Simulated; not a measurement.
**AlBClH₅O₃: density, localisation and related maps**

Input

```
crystal:
  periodic: [false, false, false]
  atoms:
    - { symbol: B, position_ang: [0.0, 0.0, 0.0] }
    - { symbol: O, position_ang: [0.0, 0.0, 1.76] }
    - { symbol: H, position_ang: [-0.9095, -0.2814, 2.0971] }
    - { symbol: Cl, position_ang: [1.6108, 0.0, -0.93] }
    - { symbol: O, position_ang: [-1.2211, 0.0, -0.705] }
    - { symbol: H, position_ang: [-1.7308, -0.8467, -0.4965] }
    - { symbol: O, position_ang: [0.3647, 1.5813, 0.5392] }
    - { symbol: Al, position_ang: [1.6311, 1.9902, 1.7213] }
    - { symbol: H, position_ang: [2.5584, 0.8716, 2.2893] }
    - { symbol: H, position_ang: [1.8137, 3.4671, 2.1893] }
    - { symbol: H, position_ang: [0.2407, 1.0435, 1.5173] }
basis:
  gaussian: { orbitals: def2-SVP }
hamiltonian:
  xc: pbe
relax:
  f_tol: 0.15
  max_steps: 25
  restrain:
    - { distance: [0, 6], at: 2.61, k: 30.0 }
    - { distance: [10, 1], at: 2.21, k: 30.0 }
    - { distance: [0, 1], at: 1.41, k: 30.0 }
    - { distance: [10, 6], at: 1.01, k: 30.0 }
output:
  orbitals: {}
```

Launched as:

```sh
dft run input.yaml --threads 4 --pin off --max-ram 5120MiB --backend cpu --events-out ev --progress --plain --runs-dir out
```

The fields are those of the run's last geometry, not of the input's.

Not at a stationary point (largest force 0.7 eV/Å).

Method: RKS PBE/def2-SVP.

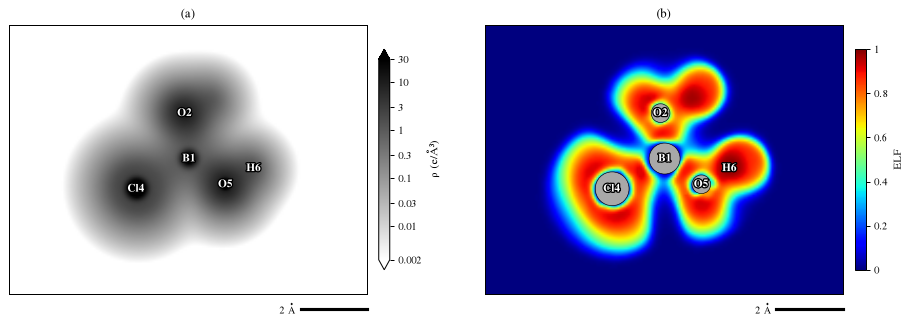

Figure 1. (a) electron density; (b) electron localisation function on the plane of atoms Cl4, B1 and O5. Grey discs cover the atomic cores in the ELF map.

What do the fields say about this system?

Answer.
- The plane passes through B, O, Cl and H nuclei.
- B–O (1.35 Å): the density is about 2.2 e/Å³ at the midpoint; the ELF peaks at about 0.90 between the atoms, as expected for a short, strongly polar bond.
- B–Cl (1.82 Å): the density is about 1.2 e/Å³ at the midpoint; the ELF peaks at about 0.90 between the atoms (a shared but strongly polarised pair).
- O–H (0.97 Å): the density is about 3.6 e/Å³ at the midpoint; the ELF climbs to about 1 towards the hydrogen, as it does in any bond to H; an ordinary covalent bond to hydrogen.
- The ELF also peaks beside Cl4, O5 and O2, away from the bonds: lone-pair regions.

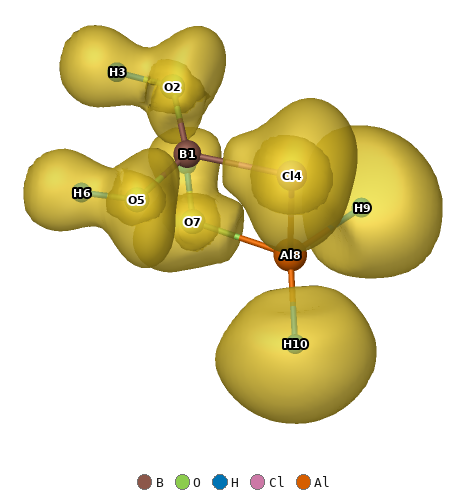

Figure 2. Isosurface of the ELF at 0.75 (yellow), seen at an oblique angle. Only the valence region is drawn (cores and ρ < 0.01 e/Å³ removed).

Describe the localisation domains.

Answer. The surface consists of two regions around hydrogen nuclei, one region on Cl in which the atom's valence shell and bonds are merged and three joined regions spread over several atoms (H, O), in which their bonds and any lone pairs are merged.


 Al–O (1.76 Å): the ELF peaks at about 0.90 in the valence shell of O, 0.7 Å from its nucleus, and is about 0.35 at the midpoint.

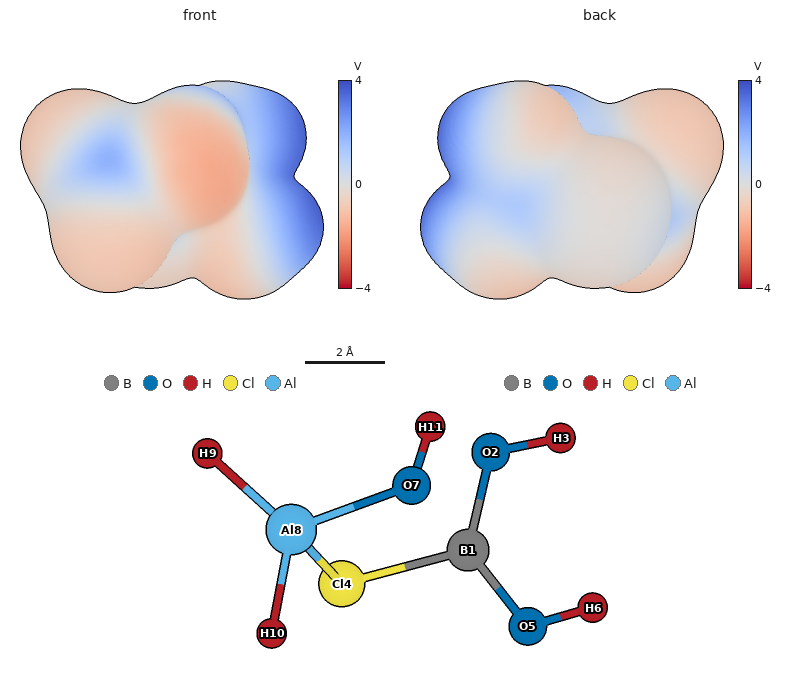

Figure 3. The electrostatic potential painted on the density surface at 0.002 e/bohr³, seen from the front and from behind; red is negative and blue positive. The bare structure is drawn below in the same view.

Which sites attract a positive test charge, and which a negative one?

Answer. A positive charge is drawn to the negative regions and a negative charge to the positive ones. The most negative region (about −1.6 V) lies over O7, the most positive (about +3.4 V) over H3 and H6. O7 is a likely acceptor of a hydrogen bond.

Run time: the PBE/def2-SVP relaxation behind this (11 atoms in its input) needed 29 s on 4 threads of Arm Neoverse V2, with a peak memory of 0.17 GiB. The host was shared with other jobs. The program was a development build.
